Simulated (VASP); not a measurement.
## FeO (Wuestite): structure and properties in VASP

What structure does FeO (Wuestite) take at this level, and what are its properties? The steps: magnetic order: ferromagnetic, magnetic order: antiferromagnetic, q = (0, 0, 1/2), magnetic order: antiferromagnetic, q = (1/2, 1/2, 0), the orders side by side, relaxing cell and atoms (r2SCAN), second relaxation, density, ELF and potential (r2SCAN), band structure (r2SCAN), total and projected DOS (r2SCAN), volume scan with r2SCAN, fit for r2SCAN and band structure (r2SCAN), changed input. The start is a cell from a database of measured crystal structures.

Method: r2SCAN, spin-polarised from a ferromagnetic start (one magnetic atom a cell); plane waves and PAW (Fe, O), in the first sound run; inputs show where later runs differ, in VASP 6.6.1.

## 1. The starting structure

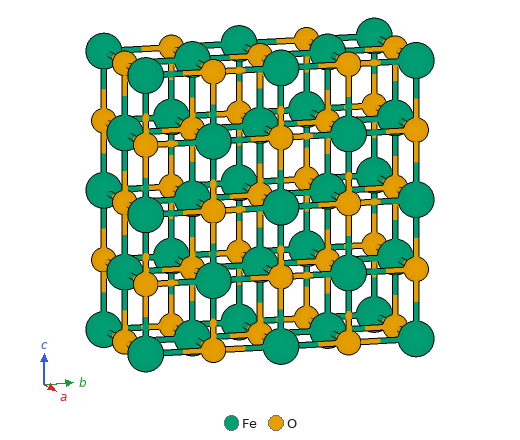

The cell as given, slightly off an axis (iron teal, oxygen orange). 1×2×2 cells are drawn. This picture shows the conventional cell, with its axes. Some periodic images of atoms are drawn too.

As a file:

```cif
data_structure
_symmetry_space_group_name_H-M 'Fm-3m'
_symmetry_Int_Tables_number 225
_cell_length_a 4.3260
_cell_length_b 4.3260
_cell_length_c 4.3260
_cell_angle_alpha 90.000
_cell_angle_beta 90.000
_cell_angle_gamma 90.000
_cell_volume 80.96
loop_
_atom_site_label
_atom_site_type_symbol
_atom_site_symmetry_multiplicity
_atom_site_Wyckoff_symbol
_atom_site_fract_x
_atom_site_fract_y
_atom_site_fract_z
_atom_site_occupancy
Fe1 Fe 4 a 0.00000 0.00000 0.00000 1
O1 O 4 b 0.50000 0.00000 0.00000 1
```

## 2. Magnetic order: ferromagnetic

The properties of a magnet depend on its order, so a few collinear patterns are compared first on the cell as listed, beginning with all moments parallel. r2SCAN adds the kinetic-energy density, costs more than a GGA and is run with LASPH.

Input file INCAR:

```
SYSTEM = FeO
PREC = Accurate
ENCUT = 520
EDIFF = 1E-06
NELM = 100
ISMEAR = 0
SIGMA = 0.05
LREAL = .FALSE.
ALGO = Normal
METAGGA = R2SCAN
LASPH = .TRUE.
NBANDS = 16
ISPIN = 2
MAGMOM = 3 0
LMAXMIX = 4
LORBIT = 11
LWAVE = .FALSE.
LCHARG = .FALSE.
KPAR = 4
ISIF = 2
```

Input file POSCAR:

```
FeO
1.0
    0.0000000000      2.1630000000      2.1630000000
    2.1630000000      0.0000000000      2.1630000000
    2.1630000000      2.1630000000      0.0000000000
Fe O
1 1
Direct
    0.0000000000      0.0000000000      0.0000000000
    0.5000000000      0.5000000000      0.5000000000
```

Input file KPOINTS:

```
Automatic mesh
0
Gamma
9 9 9
0 0 0
```

Potentials, in the order of the species: Fe and O (PBE family, release 64).

The run is started by

```bash
$ mpirun -np 4 vasp_std
```

The program printed:

```text
[banner, memory and clock lines left out]
running    4 mpi-ranks, on    1 nodes
 distrk:  each k-point on    1 cores,    4 groups
 distr:  one band on    1 cores,    1 groups

 POSCAR found type information on POSCAR FeO
 POSCAR found :  2 types and       2 ions
|                                                                             |
|               ----> ADVICE to this user running VASP <----                  |
|                                                                             |
|     You enforced a specific xc type in the INCAR file but a different       |
|     [... a line on the potential file left out ...]
|     I HOPE YOU KNOW WHAT YOU ARE DOING!                                     |
|                                                                             |

 LDA part: xc-table for (None), standard interpolation
 POSCAR, INCAR and KPOINTS ok, starting setup
 FFT: planning ... GRIDC
 FFT: planning ... GRID_SOFT
 FFT: planning ... GRID
 WAVECAR not read
 entering main loop
       N       E                     dE             d eps       ncg     rms          rms(c)
DAV:   1     0.561536888323E+02    0.56154E+02   -0.70765E+03  2400   0.106E+03
DAV:   2    -0.246447046141E+02   -0.80798E+02   -0.68427E+02  2480   0.222E+02
DAV:   3    -0.283565477538E+02   -0.37118E+01   -0.36241E+01  2744   0.513E+01
DAV:   4    -0.283850120867E+02   -0.28464E-01   -0.28462E-01  2720   0.442E+00
DAV:   5    -0.283853426014E+02   -0.33051E-03   -0.33051E-03  2832   0.483E-01    0.179E+01
DAV:   6    -0.234126133922E+02    0.49727E+01   -0.22302E+01  2808   0.753E+01    0.239E+01
DAV:   7    -0.228041457633E+02    0.60847E+00   -0.30511E+00  2784   0.377E+01    0.113E+01
DAV:   8    -0.228044469733E+02   -0.30121E-03   -0.14372E-01  2536   0.342E+00    0.597E+00
DAV:   9    -0.228034227348E+02    0.10242E-02   -0.51607E-02  2792   0.269E+00    0.477E-01
DAV:  10    -0.228028577483E+02    0.56499E-03   -0.14455E-02  2760   0.186E+00    0.389E-01
DAV:  11    -0.228028479897E+02    0.97586E-05   -0.31380E-03  2936   0.930E-01    0.132E-01
DAV:  12    -0.228028791772E+02   -0.31187E-04   -0.45638E-04  3016   0.367E-01    0.399E-02
DAV:  13    -0.228029174067E+02   -0.38230E-04   -0.50793E-05  2776   0.665E-02    0.215E-02
DAV:  14    -0.228029256612E+02   -0.82545E-05   -0.26765E-05  2744   0.752E-02    0.923E-03
DAV:  15    -0.228029247122E+02    0.94903E-06   -0.16055E-06  2304   0.201E-02
   1 F= -.22802925E+02 E0= -.22801728E+02  d E =-.239303E-02  mag=     4.0026
```

Run time: 12 s. Hardware: 4 MPI ranks of Intel Xeon 6975P-C (Granite Rapids), shared host; peak memory 0.59 GiB; 44 s of CPU time.

The logs omit lines about the potential files and the build; timing stands in the text.

OUTCAR, selected parts (step 2):

```text
ion  position               nearest neighbor table
   1  0.000  0.000  0.000-   2 2.16   2 2.16   2 2.16   2 2.16   2 2.16   2 2.16
   2  0.500  0.500  0.500-   1 2.16   1 2.16   1 2.16   1 2.16   1 2.16   1 2.16

  LATTYP: Found a face centered cubic cell.
 ALAT       =     4.3260000000

 Subroutine GETGRP returns: Found 48 space group operations
 (whereof 48 operations were pure point group operations)

The static configuration has the point symmetry O_h .

 Found     35 irreducible k-points:

   k-points           NKPTS =     35   k-points in BZ     NKDIM =     35   number of bands    NBANDS=     16

   dimension x,y,z NGX =    24 NGY =   24 NGZ =   24
   dimension x,y,z NGXF=    48 NGYF=   48 NGZF=   48

   ENCUT  =  520.0 eV  38.22 Ry    6.18 a.u.   5.69  5.69  5.69*2*pi/ulx,y,z

   NELECT =      14.0000    total number of electrons

 k-points in reciprocal lattice and weights: Automatic mesh
   0.00000000  0.00000000  0.00000000       0.001
   0.11111111  0.00000000  0.00000000       0.011
   0.22222222  0.00000000  0.00000000       0.011
   0.33333333  0.00000000  0.00000000       0.011
   0.44444444  0.00000000  0.00000000       0.011
   0.11111111  0.11111111  0.00000000       0.008
   0.22222222  0.11111111  0.00000000       0.033
   0.33333333  0.11111111  0.00000000       0.033
   0.44444444  0.11111111  0.00000000       0.033
[...]
-0.33333333  0.44444444  0.11111111       0.033
  -0.33333333  0.44444444  0.22222222       0.033

 average (electrostatic) potential at core
       1 -49.3931       2 -73.9282

 E-fermi :   6.4048

 spin component 1
 k-point     1 :       0.0000    0.0000    0.0000
  band No.  band energies     occupation
    ...
      6       1.6360      1.00000
      7       1.9785      1.00000
      8       1.9785      1.00000
      9       1.9785      1.00000
     10       6.3542      0.92359
     11      22.0810      0.00000
     12      23.4447      0.00000
     13      23.4447      0.00000
     14      23.4447      0.00000
     15      27.3211      0.00000
    ...

 k-point     2 :       0.1111    0.0000    0.0000
  band No.  band energies     occupation
    ...
      5       1.6524      1.00000
      6       1.6524      1.00000
      7       2.1204      1.00000
      8       2.8910      1.00000
      9       2.8910      1.00000
     10       7.1649      0.00000
     11      20.0685      0.00000
     12      23.0734      0.00000
     13      23.0734      0.00000
     14      24.4313      0.00000
    ...

 k-point     3 :       0.2222    0.0000    0.0000
  band No.  band energies     occupation
    ...
      5       1.8600      1.00000
      6       1.8601      1.00000
      7       2.3462      1.00000
      8       3.8819      1.00000
      9       3.8819      1.00000
     10       8.6925      0.00000
     11      17.5794      0.00000
     12      21.6719      0.00000
     13      21.6719      0.00000
     14      24.9275      0.00000
    ...

 k-point     4 :       0.3333    0.0000    0.0000
  band No.  band energies     occupation
    ...
      5       2.1057      1.00000
      6       2.1058      1.00000
      7       2.6524      1.00000
      8       4.6678      1.00000
      9       4.6678      1.00000
     10       9.9616      0.00000
     11      15.7555      0.00000
     12      20.1379      0.00000
     13      20.1380      0.00000
     14      25.3580      0.00000
    ...

 k-point     5 :       0.4444    0.0000    0.0000
  band No.  band energies     occupation
    ...
      5       2.2719      1.00000
      6       2.2720      1.00000
      7       2.9030      1.00000
      8       5.1107      1.00000
      9       5.1108      1.00000
     10      10.4779      0.00000
     11      14.9912      0.00000
     12      19.2327      0.00000
     13      19.2327      0.00000
     14      25.8445      0.00000
    ...

 k-point     6 :       0.1111    0.1111    0.0000
  band No.  band energies     occupation
    ...
      5       1.4669      1.00000
      6       1.6763      1.00000
      7       2.4449      1.00000
      8       2.4449      1.00000
      9       2.9160      1.00000
     10       7.4894      0.00000
     11      20.1952      0.00000
     12      22.4603      0.00000
     13      22.4603      0.00000
     14      23.6303      0.00000
    ...

  Total       -1.0037899     -1.0037899     -1.0037899      0.0000000      0.0000000      0.0000000
  in kB      -79.4609684    -79.4609684    -79.4609684      0.0000000      0.0000000      0.0000000
  external PRESSURE =     -79.4609684 kB  Pullay stress =       0.0000000 kB

  energy-cutoff  :      520.00
  volume of cell :       20.24
      direct lattice vectors                 reciprocal lattice vectors
     0.000000000  2.163000000  2.163000000    -0.231160425  0.231160425  0.231160425
     2.163000000  0.000000000  2.163000000     0.231160425 -0.231160425  0.231160425
     2.163000000  2.163000000  0.000000000     0.231160425  0.231160425 -0.231160425

 POSITION                                       TOTAL-FORCE (eV/Angst)
 -----------------------------------------------------------------------------------
      0.00000      0.00000      0.00000         0.000000     -0.000000      0.000000
      2.16300      2.16300      2.16300        -0.000000      0.000000     -0.000000
 -----------------------------------------------------------------------------------
    total drift:                                0.000000     -0.000000      0.000000

  FREE ENERGIE OF THE ION-ELECTRON SYSTEM (eV)
  ---------------------------------------------------
  free  energy   TOTEN  =       -22.8029247122 eV

  energy  without entropy=      -22.8005316855  energy(sigma->0) =      -22.80172820

 total charge
# of ion       s       p       d       tot
------------------------------------------
    1        0.276   0.353   6.055   6.685
    2        1.557   3.474   0.000   5.031
--------------------------------------------------
tot          1.834   3.827   6.055  11.716

 magnetization (x)
# of ion       s       p       d       tot
------------------------------------------
    1        0.029   0.017   3.641   3.687
    2        0.030   0.246   0.000   0.276
--------------------------------------------------
tot          0.059   0.264   3.641   3.963

[... 6 further parts left out ...]
```

The k-mesh is coarse for a metal. The PAW data sets were made with PBE, which is usual practice but a small mismatch for other functionals. At this level the cell is under a tension of 7.9 GPa, so at these settings it is away from equilibrium. Oxides and halides of Fe are often magnetic insulators, and a metal at this level, without U or exact exchange, may be an artefact.

This step gave:

```
SCF cycles                                        : 15
electrons                                         : 14
bands                                             : 16
irreducible k-points                              : 35
symmetry operations                               : 48
free energy (TOTEN)                               : -22.80 eV
energy at zero smearing                           : -22.80 eV
Fermi energy                                      : 6.405 eV
pressure                                          : -7.946 GPa
moment of the cell, from the last line of the log : 4.003 μB
metallic                                          : yes
```

Spin moment in the PAW sphere by atom:

```
atom  spin moment in the PAW sphere (μB)
 Fe1                                3.69
  O2                                0.28
```

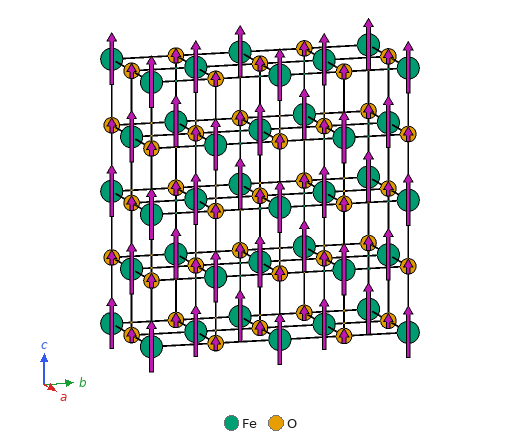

Spin moment in the PAW sphere as arrows, the longest 3.69 μB. Up and down stand for the sign. Arrows give size and sign along the axis of quantisation, drawn up and down the page. Each arrow also spans its atom, so small moments look longer than they are. 1×2×2 conventional cells are drawn. Some periodic images of atoms are drawn too.

The run ends ferromagnetic with a largest moment of 3.69 μB, and the mesh shows no gap.

(Continued in part 2 of 7.)

[Lines on the potential files, build, host, timing and source positions are cut from VASP's logs without a mark.]

[Logs are printed without paths, hosts, clocks, repeated set-up lines and the standing remarks that a program may print on its own settings, such as how far it seeks lower states.]

[Hosts, paths, dates, database ids (printed as entryN), source tags and the programs' standing remarks are cut or masked in the printed files.]

[A measured line is paired with the nearest computed mode of its activity, which favours agreement.]

[In band tables of VASP the shares of atoms and orbitals are scaled to a sum of 1 inside the atoms' spheres.]
